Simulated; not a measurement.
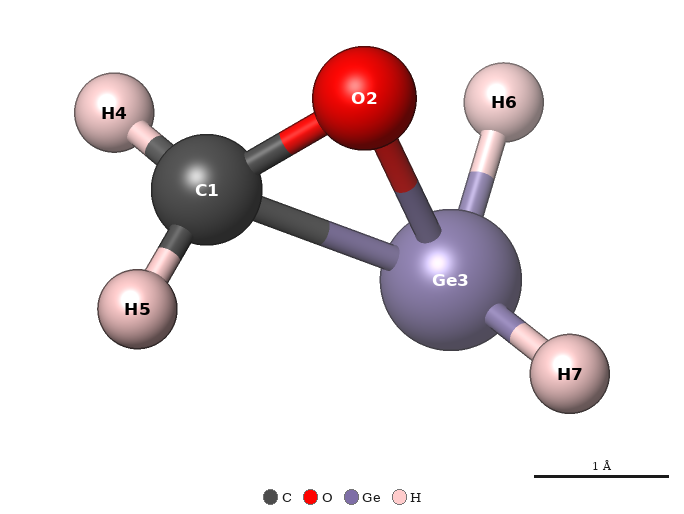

Simulated data, not a measurement (program: the program).

Orthographic view. Distant atoms are faded towards the background colour. Geometry: atoms displaced at random (about 0.1 Å) from a stationary point of GFN2-xTB.

Give the geometry as a Z-matrix, atoms in numerical order, with these reference atoms: 2 to 1; 3 to 2, 1; 4 to 1, 2, 3; 5 to 1, 4, 2; 6 to 3, 2, 1; 7 to 3, 6, 2.

```
C  
O    1   1.420
Ge   2   2.036   1    75.6
H    1   1.119   2   115.6   3  -106.3
H    1   1.128   4   111.4   2   163.5
H    3   1.500   2    75.8   1   120.3
H    3   1.403   6   120.2   2   -90.8
```

Cost: the CCSD(T)/def2-TZVPP run behind this (7 atoms in its input) needed 2.9 min of wall time on 4 threads (processor not recorded). The program was a development build.
